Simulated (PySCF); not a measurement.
# Mn: atomic calculation

- system: Mn, configuration 1s2 2s2 2p6 3s2 3p6 3d4 4s2 5s1, multiplicity 6.
- method: unrestricted M06-2X, aug-cc-pwCVTZ, non-relativistic, point nucleus (PySCF)

**The input**
```python
from pyscf import gto, scf, dft, mp, cc
import basis_set_exchange as bse
mol = gto.M(atom="Mn 0 0 0", charge=0, spin=5, symmetry="D2h",
            basis=gto.basis.parse(bse.get_basis("aug-cc-pwCVTZ", elements=["Mn"], fmt="nwchem")))
mf = dft.UKS(mol, xc="M062X")
mf.irrep_nelec = {'Ag': (6, 4), 'B1g': (1, 0), 'B2g': (1, 0), 'B3g': (1, 0), 'B1u': (2, 2), 'B2u': (2, 2), 'B3u': (2, 2)}
mf.kernel()
```

The script is an equivalent of what the driver set up; the driver started from orbitals of its own, so the log can be shorter than this script's would be, and it computed the properties (radii, ⟨L²⟩, response) afterwards. It held the occupations shell by shell, which the script's counts by irreducible representation don't always enforce.

Hardware: 1 CPU thread, shared host.

**Output (extracts)**
```
damping factor = 0
level_shift factor = 0
DIIS = <class 'pyscf.scf.diis.CDIIS'>
diis_start_cycle = 1
diis_space = 10
diis_damp = 0
SCF conv_tol = 1e-09
SCF conv_tol_grad = None
number electrons alpha = 15  beta = 10
XC functionals = M062X
    Y. Zhao and D. G. Truhlar.,  Theor. Chem. Acc. 120, 215 (2008)
    Y. Zhao and D. G. Truhlar.,  Theor. Chem. Acc. 120, 215 (2008)
cycle= 1 E= -1150.56281720105  delta_E= -0.0154  |g|= 0.0503  |ddm|= 7.74
cycle= 2 E= -1150.56278186999  delta_E= 3.53e-05  |g|= 0.0288  |ddm|= 3.25
cycle= 3 E= -1150.56380528719  delta_E= -0.00102  |g|= 0.0105  |ddm|= 1.74
cycle= 4 E= -1150.56423798726  delta_E= -0.000433  |g|= 0.00892  |ddm|= 1.01
cycle= 5 E= -1150.56474532224  delta_E= -0.000507  |g|= 0.012  |ddm|= 0.0815
cycle= 6 E= -1150.56359695546  delta_E= 0.00115  |g|= 0.00643  |ddm|= 0.393
cycle= 7 E= -1150.56344590111  delta_E= 0.000151  |g|= 0.00505  |ddm|= 0.358
cycle= 8 E= -1150.56344483071  delta_E= 1.07e-06  |g|= 0.00453  |ddm|= 0.0195
cycle= 9 E= -1150.56343476321  delta_E= 1.01e-05  |g|= 0.00153  |ddm|= 0.155
cycle= 10 E= -1150.56343666222  delta_E= -1.9e-06  |g|= 0.000961  |ddm|= 0.0546
cycle= 11 E= -1150.56343679243  delta_E= -1.3e-07  |g|= 0.000603  |ddm|= 0.0046
cycle= 12 E= -1150.56343674264  delta_E= 4.98e-08  |g|= 0.000304  |ddm|= 0.0142
cycle= 13 E= -1150.56343678921  delta_E= -4.66e-08  |g|= 0.000251  |ddm|= 0.00567
cycle= 14 E= -1150.56343682858  delta_E= -3.94e-08  |g|= 0.000194  |ddm|= 0.00154
cycle= 15 E= -1150.56343683484  delta_E= -6.25e-09  |g|= 0.000185  |ddm|= 0.000204
cycle= 16 E= -1150.56343686429  delta_E= -2.95e-08  |g|= 0.000105  |ddm|= 0.000893
cycle= 17 E= -1150.56343686997  delta_E= -5.68e-09  |g|= 8.03e-05  |ddm|= 0.000342
cycle= 18 E= -1150.56343687565  delta_E= -5.68e-09  |g|= 5.76e-05  |ddm|= 0.0012
cycle= 19 E= -1150.563436878  delta_E= -2.35e-09  |g|= 3.2e-05  |ddm|= 0.000227
cycle= 20 E= -1150.56343687811  delta_E= -1.12e-10  |g|= 3.13e-05  |ddm|= 2.58e-05
converged SCF energy = -1150.56343687811  <S^2> = 8.7534593  2S+1 = 6.001153
```

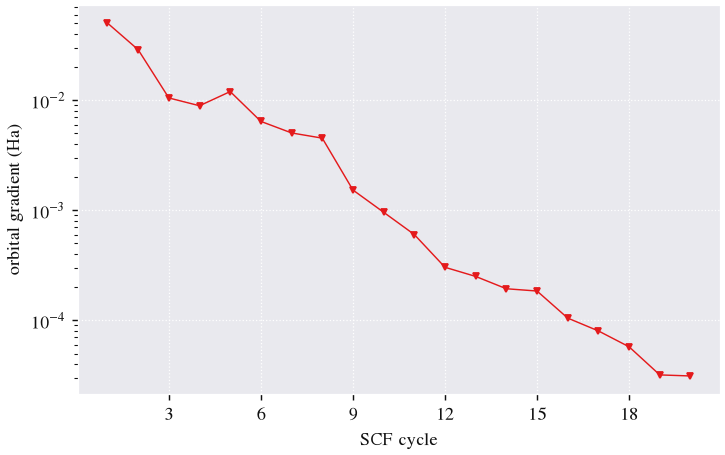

**Figure 1.** Convergence: orbital gradient against the SCF cycle. The residual falls almost steadily, with no more than small rises or pauses. It goes from 0.050 to 3.1×10⁻⁵ in 20 steps.

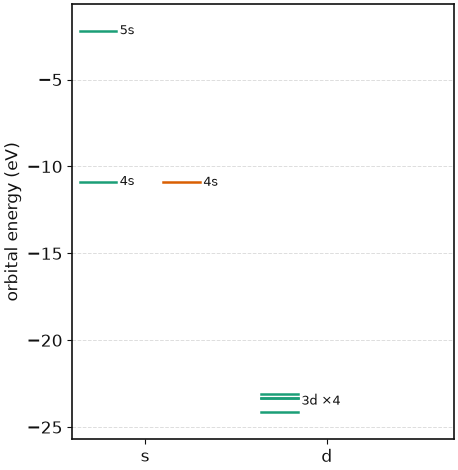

**Figure 2.** Orbital energies of the mean field, from the top down to −24.2 eV, by angular momentum, α spin at the left of each column and β at the right; ×n counts the orbitals under one label. Empty levels that the record names by l alone aren't drawn. The highest filled orbital is 5s α at −2.19 eV, the lowest empty one d α at −12.2 eV.

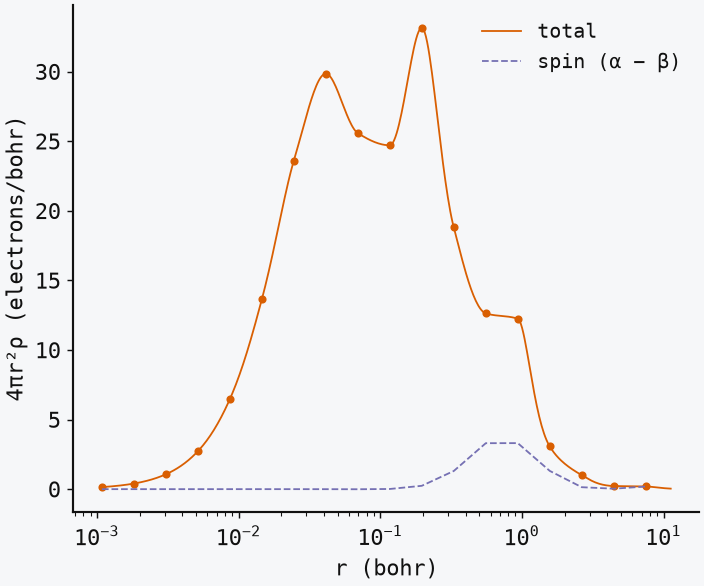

**Figure 3.** Spherically averaged radial density 4πr²ρ of the mean field and its spin part; markers are the stored points, which are sparse, and the line is a monotone interpolation between them. The largest stored value is 33.1 electrons/bohr at r = 0.20 bohr. Root-mean-square radii of the shells: 2s 0.306, 3s 0.916, 3p 0.972, 3d 1.18, 4s 2.96, 5s 7.86 bohr.

**Summary**

- outcome: converged
- total energy: −1150.5634 hartree
- kinetic energy: 1149.9677 hartree
- ⟨S²⟩: 8.753
- ⟨L²⟩: 6.01
- SCF iterations: 20
- CPU time: 30 s (integrals apart)

**Remarks**

The driver held the occupations shell by shell, and empty d and p levels lie below the filled 5s. The script shown fixes the counts by irreducible representation only, so by itself it can fall to another configuration. This is not the ground configuration of the species.
